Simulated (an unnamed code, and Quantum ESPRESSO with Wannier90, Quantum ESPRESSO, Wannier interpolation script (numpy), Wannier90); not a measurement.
# Do two codes agree on the Hall response of free-standing triangular Nb monolayer, spacing 2.904 A?

Aim: run one cell of free-standing triangular Nb monolayer, spacing 2.904 A through two programs and see how far the Hall conductivities agree.

Method: PBE, plane waves, spinors with spin–orbit coupling; Wannier interpolation, in the unnamed code, and Quantum ESPRESSO with Wannier90.

## (1) Set-up

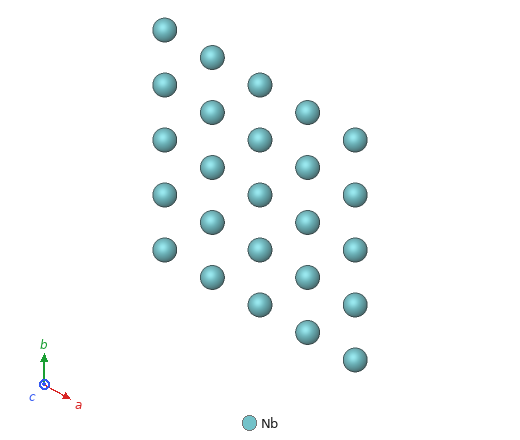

Start, viewed from above; niobium teal. 4×4×1 cells are drawn. Some periodic images of atoms are drawn too.

The cell holds 1 atom: 1 Nb. Cell: a = 2.904 Å, b = 2.904 Å, c = 14.000 Å, α = 90.0°, β = 90.0°, γ = 120.0°. model lattice. Vacuum lies along c.

 

## (2) The state with spin–orbit coupling, the unnamed code

Without spin–orbit coupling the anomalous Hall conductivity of a collinear magnet vanishes, so the run uses two-component states. It also sets the energy scale for the windows of the Wannier step. With the coupling on, the direction of the moments lowers the symmetry and decides which components may be finite. A path through the zone is solved too, as a test for the model.

Starting order: parallel moments, majority spin along (0.00, 0.00, 1.00).

File input.yaml:

```yaml
crystal:
  lattice:
    - [2.904, 0.0, 0.0]
    - [-1.452, 2.514938, 0.0]
    - [0.0, 0.0, 14.0]
  atoms:
    - { symbol: Nb, position: [0.0, 0.0, 0.5], spin: 1.0, spin_axis: [0.0, 0.0, 1.0] }
kpoints:
  mp_grid: { grid: [8, 8, 1] }
  band_path:
    path:
      - [0.0, 0.0, 0.0]
      - [0.499999983, 2.26e-08, 0.0]
      - [0.333333322, 0.3333333672, 0.0]
      - [0.0, 0.0, 0.0]
    npoints: 15
scf:
  occupations: { method: fermi_dirac, width: 0.05 }
  n_extra_bands: 15
  max_iter: 120
hamiltonian:
  xc: pbe
  pseudopotentials: { kind: nc_fr }
magnetization:
  noncollinear: true
  spin_orbit: true
basis:
  ecutwfc: 890.0
output:
  write_bands: true
  eigenvalues: true
checkpoint:
  write: ck
```

Launch:

```
$ dft run input.yaml --threads 2 --pin off --max-ram 6144MiB --backend cpu --events-out ev --progress --plain --runs-dir out
```

Numbers of over 12 decimals in the logs are rounded to 6 here.

What it wrote:

```text
Warning: basis.ecutwfc = 890 eV is below the records' recommended 1115.666836 eV, and the density's cutoff is lower with it unless basis.ecutrho_ratio is high enough to keep the records' density cutoff: compare with a run at a higher cutoff
scf.n_extra_bands = 15 over 13 filled bands (N_el = 13.0): the run solves 28 bands
Engine: dft, aarch64-unknown-linux-gnu
Pseudopotentials: kind: nc_fr
[...]
k-point 0: bands = [... 9 lower, -4.7210, -1.3519, -1.3519, -0.0147, -0.0147, 0.1361, 0.1361, 0.1638, ... 11 higher]
  k-point 1: bands = [... 9 lower, -4.1388, -1.0980, -1.0980, -0.3792, -0.3792, -0.2076, -0.2076, 0.5599, ... 11 higher]
  k-point 2: bands = [... 9 lower, -3.0562, -1.0667, -1.0667, -0.8120, -0.8120, -0.2127, -0.2127, 1.9164, ... 11 higher]
  k-point 9: bands = [... 9 lower, -1.5501, -1.3539, -1.3539, -0.1563, -0.1563, 0.1147, 0.1147, 1.1655, ... 11 higher]
[key lines of the parts left out:]
SCF converged after 18 iterations
Magnetization: |M| = 0.0000 μB,  M = (+0.0000, +0.0000, -0.0000) μB
Free energy (F): -1692.495027 eV
Fermi energy:    -0.557641 eV
```

Run time: 33 s. Hardware: 2 threads of Arm Neoverse V2, shared host; peak memory 0.71 GiB; 66 s of CPU time.

This step gave:

- Fermi energy: -0.5576 eV
- magnetization: 0 μB

The moments are lost.

The cutoff lies under the one recommended for these potentials, to save time; total energies need not be converged at it.

## (3) Wannier functions

The dense sums are done on a tight-binding model made from this coarse mesh. The frozen window covers the Fermi energy, where the model has to be best; the outer window reaches high to give the trial orbitals states to project on.

Trial orbitals: Nb 5s, Nb 5p and Nb 4d (18 spinor functions). The windows are counted from the Fermi energy of the run before: outer to 38.0 eV above it, frozen to 3.0 eV.

input.yaml, the sections that differ from step 2:

```yaml
kpoints:
  mp_grid: { grid: [8, 8, 1] }
checkpoint:
  read: ck
  post_process_only: true
output:
  wannier:
    kmesh: [5, 5, 1]
    projections:
      - { species: Nb, l: s, shell: 5 }
      - { species: Nb, l: p, shell: 5 }
      - { species: Nb, l: d, shell: 4 }
    seedname: w
    disentanglement: { window: [-4.87, 37.44], frozen_window: [-4.87, 2.44] }
# crystal, scf, hamiltonian, magnetization, basis: as in step 2
```

What it wrote:

```text
[...]
Nb: the file doesn't list 5p, so it is added from the neutral free atom
[...]
Crystal: 1 atoms, lattice volume = 102.247 Å³
Basis set: ecut = 890 eV, 6123 PW (Γ)
Bands: 28, of which v1, the nominal top of the filled ones, is band 13 counted from 1 (12 counted from 0)
Symmetry: 12 space group operations + 12 with time reversal
[...]
k-points: 10 of 64 (time reversal used)
[...]
--- Band table (eV; the first three rows and the last of 10) ---
  k-point 0: bands = [... 9 lower, -4.7210, -1.3519, -1.3519, -0.0147, -0.0147, 0.1361, 0.1361, 0.1638, ... 11 higher]
  k-point 1: bands = [... 9 lower, -4.1388, -1.0980, -1.0980, -0.3792, -0.3792, -0.2076, -0.2076, 0.5599, ... 11 higher]
  k-point 2: bands = [... 9 lower, -3.0562, -1.0667, -1.0667, -0.8120, -0.8120, -0.2127, -0.2127, 1.9164, ... 11 higher]
  k-point 9: bands = [... 9 lower, -1.5501, -1.3539, -1.3539, -0.1563, -0.1563, 0.1147, 0.1147, 1.1655, ... 11 higher]
[key lines of the parts left out:]
Magnetization: |M| = 0.0000 μB,  M = (+0.0000, -0.0000, -0.0000) μB
Free energy (F): -1692.495027 eV
Fermi energy:    -0.557641 eV
```

Elapsed: 3.6 min, on 2 threads; peak memory 1.9 GiB.

The run warns that some states missed the solver's threshold; the test on the path below shows whether that reached the model.

The run wrote the overlaps, projections and energies for the next step.

## (4) Berry-phase sums

The spin Berry curvature peaks sharply where spin–orbit coupling splits states near the Fermi energy, so the sum is repeated on finer meshes, and a temperature smooths the occupation step.

A script picks the subspace from the projections, lowers the spread by a short descent, and takes spin and orbital operators from the orthonormalised projections. Pairs of states closer than 0.02 eV are damped in the spin and orbital sums (the key broadening serves the optics alone). Meshes are rounded to multiples of the Wannier mesh, and the results are averaged over the point group, which imposes its zeros and equalities. The tops of the windows are set anew from the energies on the Wannier mesh. The cell holds 14.0 Å along the normal, vacuum included. Logs give S/cm of that cell; tables and results give the sheet's conductance, and components with a current or field along the normal have no meaning. The axis is that of the majority spin, which the programs print as a positive magnetization.

File berry.in:

```
seed = w
model = projections
fermi_energy = -0.55764
temperature = 200
threads = 2
electrons = 5
meshes = 65 65 1  140 140 1  210 210 1
reduce_mesh = true
outer_window = -4.87 36.36
frozen_window = -4.87 2.44
subspace_iterations = 15
spread_steps = 150
start = atomic
broadening = 0.2
bands_file = bands.tsv
path = 0 0 0  0.49999998 2.26e-08 0  0.33333332 0.33333337 0  0 0 0
check_window = 1.5
```

Launch:

```
$ python berry.py berry.in
```

What it wrote:

```text
Wannier interpolation of Berry-phase quantities

 bands 138, functions 18, k-points 25 (5 5 1), neighbours 8
 states in the outer window: 106 to 128; frozen: 10 to 12
 subspace: Omega_I = 19.2592 A^2 after 15 iterations; least singular value of the projections 3.45e-02; spread descent 12 steps; share on the trial orbitals 0.9313
 total spread 32.2521 A^2
   n      centre (A)                     spread (A^2)
   1    0.0000    0.0000    7.0000     2.3103
   2    0.0000    0.0000    7.0000     2.3103
   3    0.0000    0.0000    7.0000     2.6483
   4    0.0000    0.0000    7.0000     2.6483
   5    0.0000    0.0000    7.0000     2.4726
   6    0.0000    0.0000    7.0000     2.4726
[...]
sums are averaged over 48 operations of the point group (24 with time reversal)
 Fermi level of the model for 5 electrons at 200 K: -0.4516 eV (+106 meV from the typed one)

 bands on the path within 1.5 eV of the Fermi level: miss against the run's own, r.m.s. 27.0 meV, largest 109 meV (578 levels)
 model ready after 3 s

 anomalous Hall conductivity at the Fermi level (S/cm)
   mesh            T = 0: yz          zx          xy    |  T: yz          zx          xy       seconds   points summed
   65   65    1          0.0         0.0         0.0  |         0.0         0.0         0.0       1.0      4225
  140  140    1          0.0         0.0         0.0  |         0.0         0.0         0.0       0.5      2000
  210  210    1          0.0         0.0         0.0  |         0.0         0.0         0.0       1.0      4225
 mesh 65 65 1: spin Hall z:xy x:yz y:zx    -114.0      -1.8      -3.7; orbital    1067.9    -440.6     401.6; Nernst   0.000   0.000   0.000
 mesh 140 140 1: spin Hall z:xy x:yz y:zx    -112.7      -1.8      -3.6; orbital    1066.1    -440.6     401.2; Nernst   0.000   0.000   0.000
 mesh 210 210 1: spin Hall z:xy x:yz y:zx    -112.8      -1.8      -3.6; orbital    1066.0    -440.9     401.5; Nernst   0.000   0.000   0.000
 largest part removed by the averaging on the shifted mesh 65 65 1 (noise of model and mesh): ahc 0, shc 0, ohc 2

 at the Fermi level, T = 200 K: states below 5.001, density of states 2.059 /eV a cell
[...]
plasma energies xx yy zz (eV):    4.775    4.775    0.000
[...]
spin Hall conductivity ((hbar/e) S/cm); rows current, columns field
   x         0.0        0.0        0.0
             0.0        0.0       -1.8
             0.0        3.6        0.0
   y         0.0        0.0        1.8
             0.0        0.0        0.0
            -3.6        0.0        0.0
   z         0.0     -112.8        0.0
           112.8        0.0        0.0
             0.0        0.0        0.0
 orbital (atom-centred) Hall conductivity ((hbar/e) S/cm); rows current, columns field
   x         0.0        0.0        0.0
             0.0        0.0     -440.9
             0.0     -401.5        0.0
   y         0.0        0.0      440.9
             0.0        0.0        0.0
           401.5        0.0        0.0
   z         0.0     1066.0        0.0
         -1066.0        0.0        0.0
             0.0        0.0        0.0
[...]
done after 6 s
```

Run time: 5.8 s. Hardware: 2 threads; peak memory 0.33 GiB; 8.5 s of CPU time.

Counting electrons on the dense mesh moves the Fermi energy by +106 meV from the typed one; the mesh and smearing of the self-consistent run and the miss of the model all enter. All sums of the script use the moved value.

The model follows the run's bands within 1.5 eV of the Fermi energy to 27 meV r.m.s. and 109 meV at worst, inside the 50 and 400 meV that were set as limits.

On the meshes from coarse to fine the spin Hall component z:xy at 200 K reads -0.412, -0.407 and -0.408 (hbar/e) e²/h. The last step changes it by under 1 %, so at the Fermi energy the sum has settled for this model.

T = 200 K, mesh [210, 210, 1]. The spin Hall conductivity, z:xy by shift of the Fermi energy, zero at the neutral filling:

```tsv
shift of the Fermi energy (eV)	spin Hall conductivity, z:xy ((hbar/e) e²/h)
-1.4	0.0730
-1.2	0.315
-1.0	0.732
-0.8	0.531
-0.6	0.144
-0.4	-0.92
-0.2	-0.872
0.0	-0.408
0.2	-0.529
0.4	-0.828
0.6	-0.879
0.8	-0.263
1.0	-0.049
1.2	0.656
1.4	0.562
```

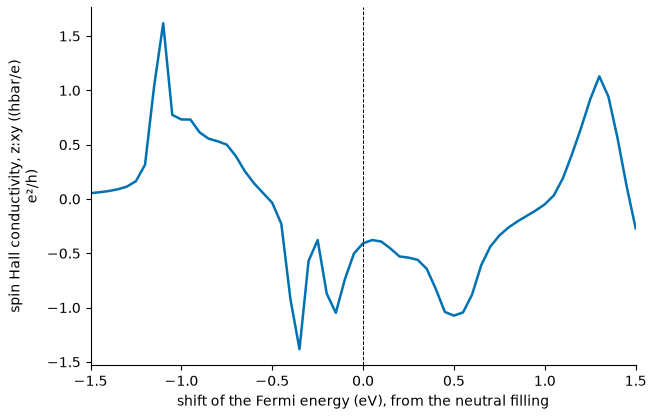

Spin Hall conductivity, z:xy against shift of the Fermi energy.

## (5) The state with spin–orbit coupling, Quantum ESPRESSO

The second program starts from the same cell and the same pattern of moments (typed as fractions of the valence charge, somewhat larger).

Starting order: parallel moments, majority spin along (0.00, 0.00, 1.00).

File scf.in:

```
&control
  calculation = 'scf', prefix = 'w', outdir = './tmp', pseudo_dir = './pseudo'
/
&system
  ibrav = 0, nat = 1, ntyp = 1
  ecutwfc = 70
  occupations = 'smearing', smearing = 'mp', degauss = 0.009996
  nbnd = 29
  noncolin = .true., lspinorb = .true.
  starting_magnetization(1) = 0.115, angle1(1) = 0.0000, angle2(1) = 0.0000
/
&electrons
  conv_thr = 1e-09, mixing_beta = 0.4, mixing_mode = 'plain', electron_maxstep = 100
/
CELL_PARAMETERS angstrom
 2.90400000 0.00000000 0.00000000
 -1.45200000 2.51493800 0.00000000
 0.00000000 0.00000000 14.00000000
ATOMIC_SPECIES
 Nb 1.0 Nb.upf
ATOMIC_POSITIONS crystal
 Nb 0.00000000 0.00000000 0.50000000
K_POINTS automatic
 10 10 1 0 0 0
```

Launch:

```
$ OMP_NUM_THREADS=1 mpirun -n 2 pw.x -nk 2 -in scf.in > scf.out
```

What it wrote:

```text
[excerpt: banner, timings and solver notes left out]
Program PWSCF v.7.5 starts
     bravais-lattice index     =            0
     lattice parameter (alat)  =       5.4878  a.u.
     unit-cell volume          =     689.9991 (a.u.)^3
     number of atoms/cell      =            1
     number of atomic types    =            1
     number of electrons       =        13.00
     number of Kohn-Sham states=           29
[...]
Called by *egterg:
     Called by h_psi:
     General routines
     Parallel routines
=------------------------------------------------------------------------------=
   JOB DONE.
=------------------------------------------------------------------------------=
=------------------------------------------------------------------------------=
   JOB DONE.
=------------------------------------------------------------------------------=
[key lines of the parts left out:]
total magnetization       =     0.00     0.00    -0.00 Bohr mag/cell
!    total energy              =    -124.39726042 Ry
the Fermi energy is    -0.4172 ev
convergence has been achieved in  18 iterations
```

This step gave:

```yaml
fermi_energy: -0.4172 eV
magnetization: 0, 0, 0 μB
absolute_magnetization: 0 μB
```

The moments are lost.

## (6) Non-self-consistent run

This interface needs every point of a uniform mesh, without symmetry, and many empty states for the outer window.

File nscf.in:

```
&control
  calculation = 'nscf', prefix = 'w', outdir = './tmp', pseudo_dir = './pseudo', verbosity = 'low'
/
&system
  ibrav = 0, nat = 1, ntyp = 1
  ecutwfc = 70
  occupations = 'smearing', smearing = 'mp', degauss = 0.009996
  nbnd = 89
  noncolin = .true., lspinorb = .true.
  starting_magnetization(1) = 0.115, angle1(1) = 0.0000, angle2(1) = 0.0000
  nosym = .true., noinv = .true.
/
&electrons
  conv_thr = 1e-09, mixing_beta = 0.4, mixing_mode = 'plain', electron_maxstep = 100, diago_full_acc = .true.
/
CELL_PARAMETERS angstrom
 2.90400000 0.00000000 0.00000000
 -1.45200000 2.51493800 0.00000000
 0.00000000 0.00000000 14.00000000
ATOMIC_SPECIES
 Nb 1.0 Nb.upf
ATOMIC_POSITIONS crystal
 Nb 0.00000000 0.00000000 0.50000000
K_POINTS crystal
25
 0.0000000000 0.0000000000 0.0000000000 0.04000000
 0.0000000000 0.2000000000 0.0000000000 0.04000000
 0.0000000000 0.4000000000 0.0000000000 0.04000000
 ... (the rest of the uniform mesh)
```

Launch:

```
$ OMP_NUM_THREADS=1 mpirun -n 2 pw.x -nk 2 -in nscf.in > nscf.out
```

What it wrote:

```text
[excerpt: banner, timings and solver notes left out]
[banner, memory and clock lines left out]
     bravais-lattice index     =            0
     lattice parameter (alat)  =       5.4878  a.u.
     unit-cell volume          =     689.9991 (a.u.)^3
     number of atoms/cell      =            1
     number of atomic types    =            1
     number of electrons       =        13.00
     number of Kohn-Sham states=           89
     kinetic-energy cutoff     =      70.0000  Ry
     charge density cutoff     =     280.0000  Ry
[...]
19.9341  19.9345  20.5075  20.5096  20.5853  20.5877  21.2799  21.2805
    21.8701  21.8705  22.8597  22.8611  23.0871  23.0878  24.2669  24.2675
    25.3408  25.3412  25.7643  25.7661  25.8416  25.8436  27.0209  27.0215
    27.3868  27.3873  28.2083  28.2087  28.3988  28.3990  29.8093  29.8099
    30.1445
     the Fermi energy is    -0.6400 ev
     (compare with:    -0.4172 eV, computed in scf)
     XML data file, pseudopotentials, collected wavefunctions
```

## (7) Overlaps, projections and spin matrices

Overlaps between neighbouring points give spreads and the position operator; the spin matrices serve the spin current.

File pw2wan.in:

```
&inputpp
  outdir = './tmp', prefix = 'w', seedname = 'w'
  write_mmn = .true., write_amn = .true., write_spn = .true., spn_formatted = .true.
/
```

Launch:

```
$ OMP_NUM_THREADS=1 mpirun -n 2 pw2wannier90.x -in pw2wan.in > pw2wannier90.out
```

What it wrote:

```text
[excerpt: banner, timings and solver notes left out]
[banner, memory and clock lines left out]
     Reading nscf_save data
     ./tmp/w.save/
     IMPORTANT: XC functional enforced from input :
     Exchange-correlation= PBE
                           (   1   4   3   4   0   0   0)
     Any further DFT definition will be discarded
     Please, verify this is what you really want
     Reading collected, re-writing distributed wavefunctions
      Spin CASE ( non-collinear )
  Wannier mode is: standalone
  -----------------
  *** Reading nnkp
  -----------------
[...]
0.000000    0.000000    2.410468  1  1  1    1.000000
[... cut ...]
  *** Compute  A projections
  Number of local k points =       25
  AMN calculated
  ---------------
  *** Compute  M
  ---------------
  Number of local k points =       25
  MMN calculated
  ------------------
  *** Compute  Spin
  ------------------
  Number of local k points =       25
  SPIN calculated
  *** Orbital terms are not computed
  *** SHC terms are not computed
  ----------------
  *** Write bands
  ----------------
  *** Plot info is not printed
  *** Parity info is not printed
  ------------
  *** Stop pp
  ------------
     Internal routines:
     Internal routines:
```

## (8) Wannier90

The subspace is chosen for smoothness across the zone with the frozen states kept; with no localisation steps the functions are the projections of the trial orbitals on that subspace.

File w.win:

```
num_wann = 18
num_bands = 81
exclude_bands = 1-8
dis_win_max = 28.91
dis_froz_max = 2.58
dis_num_iter = 100
dis_conv_tol = 1e-7
dis_mix_ratio = 0.8
num_iter = 0
conv_tol = 1e-6
conv_window = 4
num_print_cycles = 50
guiding_centres = true
spinors = true
spn_formatted = true
write_u_matrices = true
begin projections
f=0.000000,0.000000,0.500000:s;p;d
end projections
begin unit_cell_cart
ang
 2.90400000 0.00000000 0.00000000
 -1.45200000 2.51493800 0.00000000
 0.00000000 0.00000000 14.00000000
end unit_cell_cart
begin atoms_frac
Nb 0.00000000 0.00000000 0.50000000
end atoms_frac
mp_grid = 5 5 1
begin kpoints
 0.0000000000 0.0000000000 0.0000000000
 0.0000000000 0.2000000000 0.0000000000
 0.0000000000 0.4000000000 0.0000000000
 ... (the rest of the uniform mesh)
end kpoints
```

Launch:

```
$ OMP_NUM_THREADS=1 mpirun -n 2 wannier90.x w > wannier90.out
```

What it wrote:

```text
[excerpt: banners, tables of k-points and intermediate centres left out]
                                    SYSTEM
                                    ------
                              Lattice Vectors (Ang)
                    a_1     2.904000   0.000000   0.000000
                    a_2    -1.452000   2.514938   0.000000
                    a_3     0.000000   0.000000  14.000000
                   Unit Cell Volume:     102.24732  (Ang^3)
                        Reciprocal-Space Vectors (Ang^-1)
                    b_1     2.163631   1.249173  -0.000000
[...]
 All done: wannier90 exiting
```

Read from the output:

```
gauge-invariant spread : 20.76 Å²
diagonal spread        : 6.17e-4 Å²
off-diagonal spread    : 14.19 Å²
total spread           : 34.95 Å²
```

Interpolated by postw90 (geninterp) along a path through the zone, the model misses the run's bands near the Fermi energy by 24 meV r.m.s. (104 meV at most).

(Part 1 of 2 ends here.)

[Logs and program files are shortened in this print: banners, set-up blocks, solver, clock and traceback lines can be left out without a mark of their own.]

[Logs are printed without paths, hosts, clocks, repeated set-up lines and the standing remarks that a program may print on its own settings, such as how far it seeks lower states.]

[Hosts, paths, dates, database ids (printed as entryN), source tags and the programs' standing remarks are cut or masked in the printed files.]

[Where a cell is said to come from a database of computed structures, the database is the Materials Project.]

[Lattice constants of own cells that a recipe calls measured were typed without a cited source.]
